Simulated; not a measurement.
# Calculations on C₂H₈Si and related structures

**1. Relaxation**

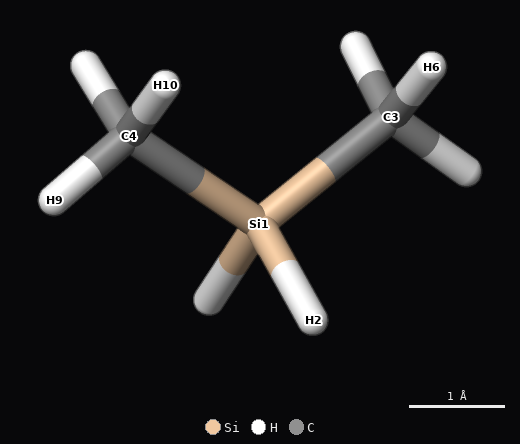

C$_{2}$H$_{8}$Si, before the relaxation. The picture is a stick view, seen at a tilt.



Method: RKS PBE0-D4/def2-TZVP.

Input
```yaml
crystal:
  periodic: [false, false, false]
  atoms:
    - {symbol: Si, position_ang: [-0.267503, 0.308968, 0.688595]}
    - {symbol: H, position_ang: [1.145566, 0.690527, 1.049857]}
    - {symbol: C, position_ang: [-0.350351, -1.545812, 0.508381]}
    - {symbol: C, position_ang: [-0.739349, 1.205857, -0.877482]}
    - {symbol: H, position_ang: [-1.093942, 0.770763, 1.837278]}
    - {symbol: H, position_ang: [0.315647, -1.881306, -0.290263]}
    - {symbol: H, position_ang: [-1.366363, -1.864592, 0.262391]}
    - {symbol: H, position_ang: [-0.053733, -2.045861, 1.432871]}
    - {symbol: H, position_ang: [-0.664566, 2.287965, -0.750387]}
    - {symbol: H, position_ang: [-0.080885, 0.912083, -1.698438]}
    - {symbol: H, position_ang: [-1.767424, 0.969138, -1.162711]}
basis:
  gaussian: {orbitals: def2-TZVP}
hamiltonian: {xc: pbe0, dispersion: d4}
relax: {f_tol: 0.005, max_steps: 200}
```

Run as
```bash
dft run in.yaml --threads 4 --pin off --events-out ev --progress --plain --max-ram 9574MiB
```

What does the optimiser find from here?

Answer. The largest move after the best rigid fit is that of Si1, 0.035 Å. Largest moves by element: Si 0.035 Å, H 0.033 Å, C 0.006 Å. Among the contacts that change: Si1–H2 1.508 → 1.491 Å, Si1–C3 1.865 → 1.872 Å. Among the angles between lasting bonds that change: H2–Si1–H5 104.9° → 107.3°. Over 4 geometry steps the energy falls by 1.06 kJ/mol. The largest force component goes from 0.6 to 0.00075 eV/Å. Cost: 14 s on 4 threads of Arm Neoverse N1, with other jobs on the host.

History of the run:

| step | E − E(0), kJ/mol | largest force component, eV/Å |
| --- | --- | --- |
| 0 | 0.00 | 0.6043 |
| 1 | -0.93 | 0.1001 |
| 2 | -1.05 | 0.0164 |
| 3 | -1.06 | 0.0071 |
| 4 | -1.06 | 0.0007 |

The structure at the end:

```xyz
11

Si   -0.2360    0.3187    0.6991
H     1.1607    0.6975    1.0594
C    -0.3493   -1.5397    0.5068
C    -0.7366    1.2014   -0.8738
H    -1.1181    0.7579    1.8185
H     0.3078   -1.8892   -0.2936
H    -1.3701   -1.8444    0.2624
H    -0.0575   -2.0484    1.4283
H    -0.6694    2.2851   -0.7543
H    -0.0885    0.9132   -1.7053
H    -1.7658    0.9557   -1.1474
```

**2. Relaxation**

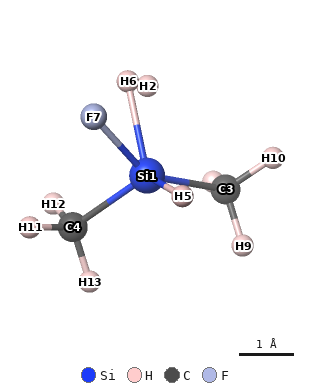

Starting structure of C2H9FSi (started from a transition state, displaced along its imaginary mode). The picture is a ball-and-stick view, seen at a tilt.

The calculation used an electronic-structure code, RKS PBE0-D4/def2-TZVP.

Input file:
```yaml
crystal:
  periodic: [false, false, false]
  atoms:
    - {symbol: Si, position_ang: [0.183756, 0.409865, 0.427588]}
    - {symbol: H, position_ang: [1.734765, -0.584064, 0.007022]}
    - {symbol: C, position_ang: [-0.501250, -1.391703, 0.685454]}
    - {symbol: C, position_ang: [-0.553394, 0.982629, -1.162192]}
    - {symbol: H, position_ang: [-0.190315, 0.999434, 1.719716]}
    - {symbol: H, position_ang: [1.951413, 0.032466, 0.094921]}
    - {symbol: F, position_ang: [1.569895, 1.523210, 0.405721]}
    - {symbol: H, position_ang: [-0.429224, -2.065147, -0.178100]}
    - {symbol: H, position_ang: [-1.582746, -1.293979, 0.906593]}
    - {symbol: H, position_ang: [-0.079542, -1.919634, 1.547753]}
    - {symbol: H, position_ang: [-0.315063, 2.037884, -1.285788]}
    - {symbol: H, position_ang: [-0.149406, 0.430213, -2.015868]}
    - {symbol: H, position_ang: [-1.638889, 0.838826, -1.152920]}
basis:
  gaussian: {orbitals: def2-TZVP}
hamiltonian: {xc: pbe0, dispersion: d4}
relax: {f_tol: 0.005, max_steps: 200}
```

Launched with:
```bash
dft run in.yaml --threads 4 --pin off --events-out ev --progress --plain --max-ram 9574MiB
```

Q: Where does the relaxation end?

A: The energy falls by 52.9 kcal/mol in 28 accepted moves (29 points after the start). Largest force component: 5.5 eV/Å at the start, 0.0022 eV/Å at the end. The line search rejected the trial step at point 9 of the run, counted from 0. The forces were under the threshold at step 15 (counted from 0), but the run went on from there. The largest move after the best rigid fit is that of H2, 1.70 Å. Largest moves by element: H 1.70 Å, F 0.95 Å, Si 0.59 Å, C 0.30 Å. Among the contacts that change: Si1–H2 1.890 → 3.996 Å, Si1–H6 1.838 → 3.472 Å, Si1–F7 1.778 → 1.610 Å, Si1–C3 1.945 → 1.856 Å. Among the angles between lasting bonds that change: C3–Si1–F7 148.9° → 108.1°, H5–Si1–F7 87.6° → 106.3°, C4–Si1–F7 96.1° → 108.1°. Cost: 2 min on 4 threads of Arm Neoverse N1 (shared host).

The structure at the end:

```xyz
13

Si   -0.3171    0.5714    0.6839
H     2.8286   -0.9786   -1.2308
C    -0.5841   -1.2485    0.9334
C    -0.6373    1.1118   -1.0629
H    -1.1465    1.3581    1.6362
H     2.6935   -0.5053   -0.6690
F     1.2181    0.9053    1.0377
H     0.0417   -1.8333    0.2547
H    -1.6285   -1.5112    0.7433
H    -0.3443   -1.5426    1.9578
H    -0.4307    2.1772   -1.1873
H    -0.0102    0.5578   -1.7659
H    -1.6832    0.9379   -1.3312
```

After the run, drawn alike:

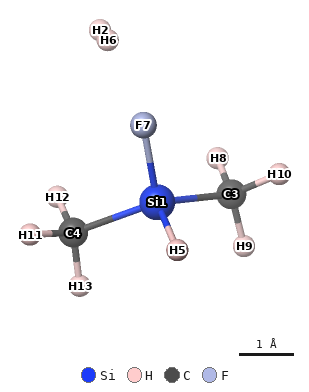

**3. Reaction**

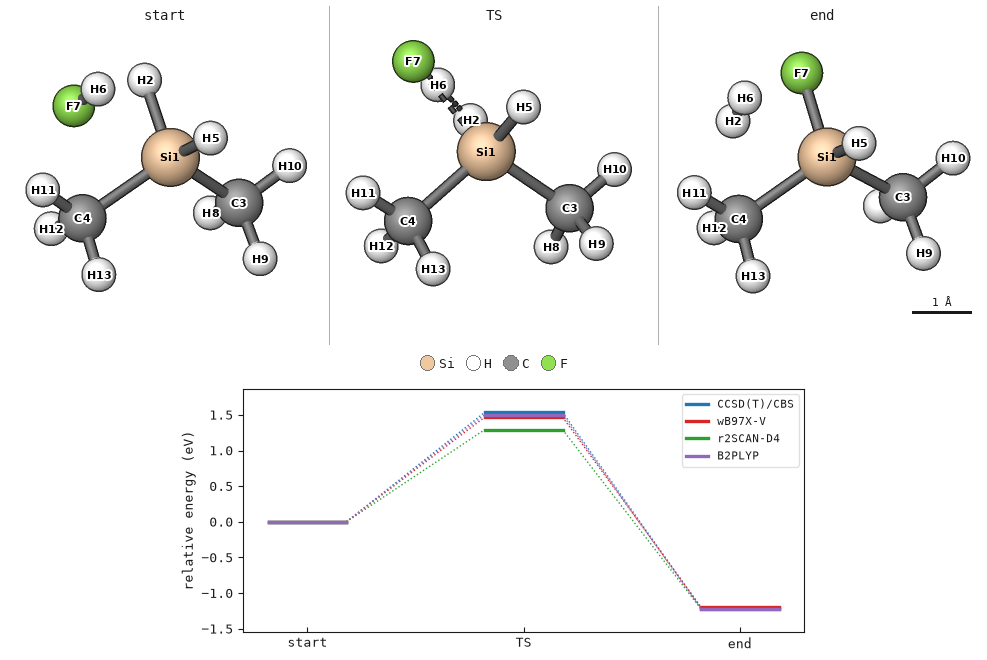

A reaction step of C2H9FSi, with its energy diagram. Style: ball-and-stick. Shown at a tilt. Dashed sticks mark bonds that form or break.

Stationary points at PBE0-D4/def2-TZVP, single-point energies with CCSD(T)/CBS, wB97X-V, r2SCAN-D4, B2PLYP (def2-TZVPP where no basis is named). The energies are electronic, without zero-point or thermal terms, and both ends are the minima reached downhill from the saddle, with any fragments still in contact. CCSD(T)/CBS stands for a frozen-core estimate: MP2 correlation extrapolated from def2-TZVPP and def2-QZVPP, CCSD(T) minus MP2 from the smaller set.

> Describe the step and its energetics.

Counted by bonded pieces, the start holds C₂H₈Si + HF and the end holds C₂H₇FSi + H₂. From the start over the saddle to the end, bonds form: Si1–F7 (3.36 → 2.00 → 1.61 Å), H2–H6 (1.66 → 0.96 → 0.75 Å). Bonds break: Si1–H2 (1.51 → 1.72 → 4.00 Å), H6–F7 (0.93 → 1.20 → 2.66 Å). The saddle has one imaginary mode, 1000i cm⁻¹. With CCSD(T)/CBS the barrier is 1.54 eV from the start and 2.74 eV from the end, and the end lies 1.21 eV below the start.

```csv
level,barrier from the start (eV),barrier from the end (eV),the end less the start (eV)
CCSD(T)/CBS,1.54,2.74,−1.21
wB97X-V,1.47,2.66,−1.19
r2SCAN-D4,1.29,2.51,−1.22
B2PLYP,1.50,2.72,−1.22
```

Against CCSD(T)/CBS, B2PLYP comes closest on the barrier from the start (−0.03 eV) and r2SCAN-D4 misses most (−0.24 eV).

**4. Reaction**

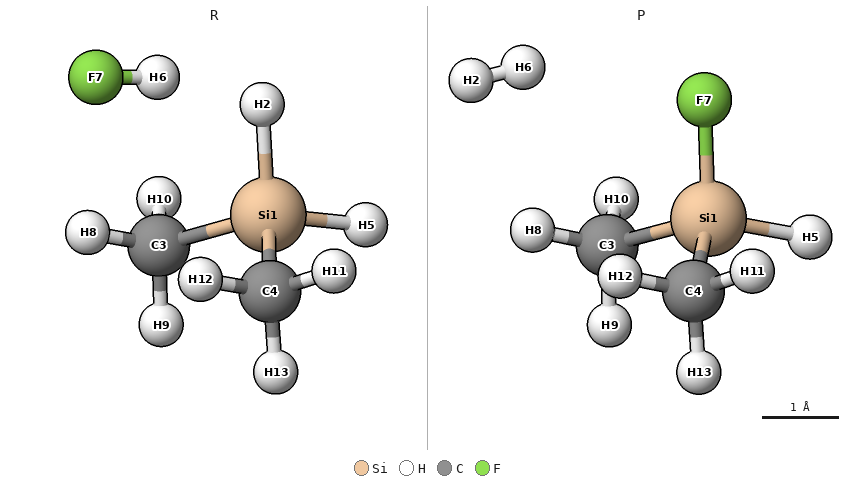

Reactant (R) and product (P) of one elementary step of C2H9FSi. Style: ball-and-stick. Shown from a free direction.

Stationary points at PBE0-D4/def2-TZVP, single-point energies with wB97X-V, r2SCAN0-D4, BLYP-D4, BHLYP-D4 (def2-TZVPP where no basis is named). The energies are electronic, without zero-point or thermal terms, and both ends are the minima reached downhill from the saddle, with any fragments still in contact.

R:
```xyz
13

Si   -0.2260    0.4125    0.6480
H     1.2197    0.7331    0.9307
C    -0.4430   -1.4392    0.7094
C    -0.6776    1.1353   -1.0113
H    -0.9859    1.0753    1.7430
H     2.2469    0.0725   -0.1966
F     2.6477   -0.3673   -0.9119
H     0.1755   -1.9209   -0.0517
H    -1.4852   -1.7118    0.5255
H    -0.1564   -1.8380    1.6849
H    -0.5240    2.2164   -1.0259
H    -0.0643    0.6925   -1.7998
H    -1.7272    0.9397   -1.2445
```

P:
```xyz
13

Si   -0.3225    0.5624    0.6889
H     2.8377   -0.9394   -1.2403
C    -0.5709   -1.2623    0.9231
C    -0.6491    1.1143   -1.0531
H    -1.1593    1.3325    1.6482
H     2.6981   -0.4722   -0.6745
F     1.2094    0.9087    1.0448
H     0.0604   -1.8349    0.2391
H    -1.6127   -1.5339    0.7312
H    -0.3276   -1.5626    1.9448
H    -0.4534    2.1828   -1.1686
H    -0.0168    0.5727   -1.7611
H    -1.6933    0.9321   -1.3224
```

### What is the transition state like, and how high is the barrier?

Counted by bonded pieces, R holds C₂H₈Si + HF and P holds C₂H₇FSi + H₂. From R over the saddle to P, bonds form: Si1–F7 (3.36 → 2.00 → 1.61 Å), H2–H6 (1.66 → 0.96 → 0.75 Å). Bonds break: Si1–H2 (1.51 → 1.72 → 4.00 Å), H6–F7 (0.93 → 1.20 → 2.66 Å). The saddle has one imaginary mode, 1000i cm⁻¹. With wB97X-V the barrier is 1.47 eV from R and 2.66 eV from P, and P lies 1.19 eV below R.

```tsv
level	barrier from R (eV)	barrier from P (eV)	P less R (eV)
wB97X-V	1.47	2.66	−1.19
r2SCAN0-D4	1.44	2.64	−1.20
BLYP-D4	1.33	2.52	−1.19
BHLYP-D4	1.65	2.89	−1.24
```

Saddle geometry:

```xyz
13

Si    0.1682    0.2767    0.4140
H     1.6248   -0.5672    0.0418
C    -0.5593   -1.4364    0.6940
C    -0.5433    0.9699   -1.1553
H    -0.1502    0.9877    1.6752
H     1.9617    0.3308    0.1247
F     1.7524    1.4884    0.3632
H    -0.4481   -2.0842   -0.1789
H    -1.6267   -1.3369    0.9170
H    -0.0910   -1.9326    1.5477
H    -0.2974    2.0249   -1.2743
H    -0.1608    0.4263   -2.0226
H    -1.6302    0.8526   -1.1469
```

The saddle point in the same view, with dashed sticks for the bonds that form or break:

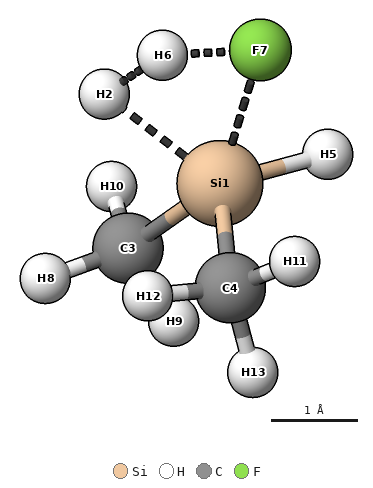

**5. Path**

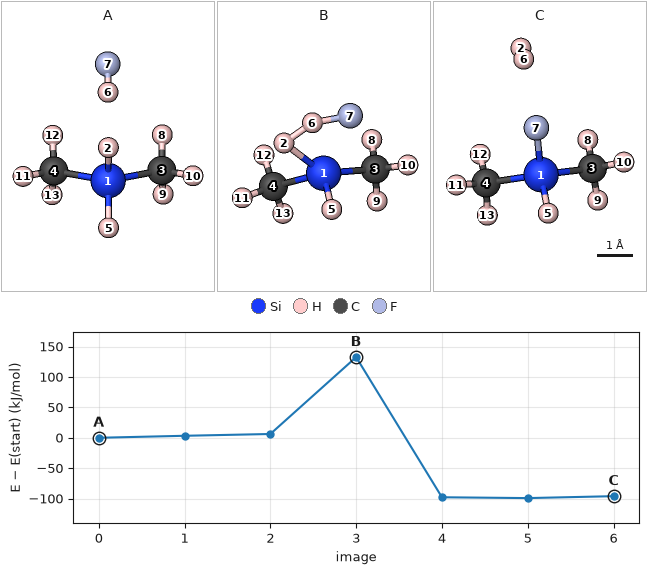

A search for the minimum-energy path of C2H9FSi by the nudged elastic band. Images are numbered from 0 (start) to 6 (end). Frames A to C are images 0, 3, 6. Style: ball-and-stick. Shown at a tilt.

The calculation used an electronic-structure code, RKS PBE0-D4/def2-SVP.

Input
```yaml
crystal:
  periodic: [false, false, false]
  atoms:
    - {symbol: Si, position_ang: [-0.267503, 0.308968, 0.688595]}
    - {symbol: H, position_ang: [1.145566, 0.690527, 1.049857]}
    - {symbol: C, position_ang: [-0.350351, -1.545812, 0.508381]}
    - {symbol: C, position_ang: [-0.739349, 1.205857, -0.877482]}
    - {symbol: H, position_ang: [-1.093942, 0.770763, 1.837278]}
    - {symbol: H, position_ang: [2.238916, 0.253645, -0.123117]}
    - {symbol: F, position_ang: [2.683986, -0.061376, -0.877076]}
    - {symbol: H, position_ang: [0.315647, -1.881306, -0.290263]}
    - {symbol: H, position_ang: [-1.366363, -1.864592, 0.262391]}
    - {symbol: H, position_ang: [-0.053733, -2.045861, 1.432871]}
    - {symbol: H, position_ang: [-0.664566, 2.287965, -0.750387]}
    - {symbol: H, position_ang: [-0.080885, 0.912083, -1.698438]}
    - {symbol: H, position_ang: [-1.767424, 0.969138, -1.162711]}
basis:
  gaussian: {orbitals: def2-SVP}
hamiltonian: {xc: pbe0, dispersion: d4}
neb:
  images: 5
  climbing: true
  max_iterations: 40
  initial_path: idpp
  final_atoms:
    - {symbol: Si, position_ang: [-0.297304, 0.611348, 0.657779]}
    - {symbol: H, position_ang: [2.793426, -1.126543, -1.183747]}
    - {symbol: C, position_ang: [-0.625336, -1.185866, 0.986923]}
    - {symbol: C, position_ang: [-0.600048, 1.084752, -1.111411]}
    - {symbol: H, position_ang: [-1.099254, 1.466701, 1.573707]}
    - {symbol: H, position_ang: [2.674627, -0.624613, -0.643498]}
    - {symbol: F, position_ang: [1.248408, 0.908538, 0.997990]}
    - {symbol: H, position_ang: [-0.019903, -1.820711, 0.335171]}
    - {symbol: H, position_ang: [-1.678122, -1.421367, 0.807494]}
    - {symbol: H, position_ang: [-0.395096, -1.442461, 2.023469]}
    - {symbol: H, position_ang: [-0.357765, 2.136111, -1.282393]}
    - {symbol: H, position_ang: [0.007656, 0.479569, -1.788765]}
    - {symbol: H, position_ang: [-1.651289, 0.934542, -1.372818]}
```

Run as
```bash
dft run in.yaml --threads 4 --pin off --events-out ev --progress --plain --max-ram 9574MiB
```

What happens along the path, and what is the barrier?

Answer. Breaking: H6–F7 (0.93 → 1.13 at the top → 2.66 Å), Si1–H2 (1.51 → 1.73 at the top → 4.00 Å). Forming: H2–H6 (1.66 → 1.02 at the top → 0.75 Å), Si1–F7 (3.36 → 2.03 at the top → 1.61 Å). The highest point, image 3, lies 132.6 kJ/mol above the start and 228.6 kJ/mol above the end; the end is at −96.0 kJ/mol relative to the start. Image 5 lies below both ends, at −99.2 kJ/mol, so an end isn't at the bottom of its valley. The band converged in 27 iterations. The largest component of the band force went from 5.3 to 0.041 eV/Å. The climbing image converged on the top of the path. The largest force component is 0.29 eV/Å at the start and 0.92 eV/Å at the end; unless such forces sit on atoms held in place, that end is no minimum, and the barrier measured from it can be far off.

The run took 5.8 min on 4 threads of Arm Neoverse N1 (shared host).
